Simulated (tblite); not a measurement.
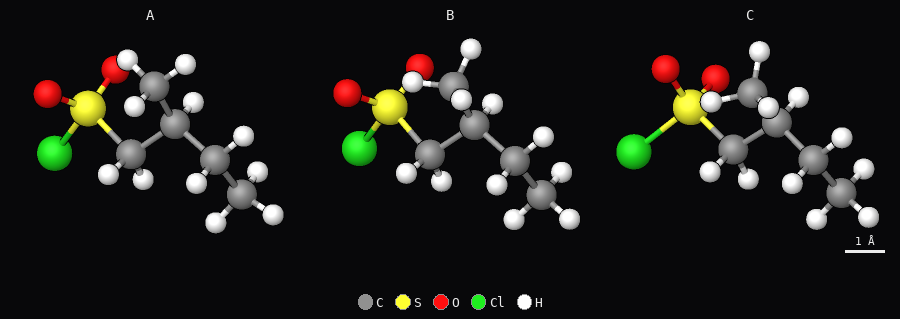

3 geometries from one relaxation of C5H11ClO2S, in shuffled order. The picture is a ball-and-stick view, seen from a free direction.

Computed with GFN2-xTB geometry optimisation, gas phase in tblite 0.8.0. 

Put them in the order of the run, from the start to the converged end.

C, B, A. They are steps 0, 84, 137, at +25.3 kcal/mol, +2.36 kcal/mol relative to the last. An H atom moves most after the best rigid fit: 1.32 Å. Largest moves by element: H 1.32 Å, O 0.82 Å, Cl 0.66 Å, C 0.20 Å, S 0.19 Å. Near-neighbour distances that change, for instance: O–S 1.522 → 1.426 Å, O–S 1.483 → 1.426 Å, C–H 1.137 → 1.088 Å, C–S 1.759 → 1.806 Å. Bond angles that change, for instance: O–S–O 108.1° → 119.0°, H–C–H 104.3° → 111.3°, C–S–Cl 107.2° → 100.5°. Groups turn about C–C by about 65°, C–S by about 25°. After 137 geometry steps the energy has fallen by 25.3 kcal/mol. The run took 1.4 s on 1 thread of Arm Neoverse V1, with other jobs on the host.
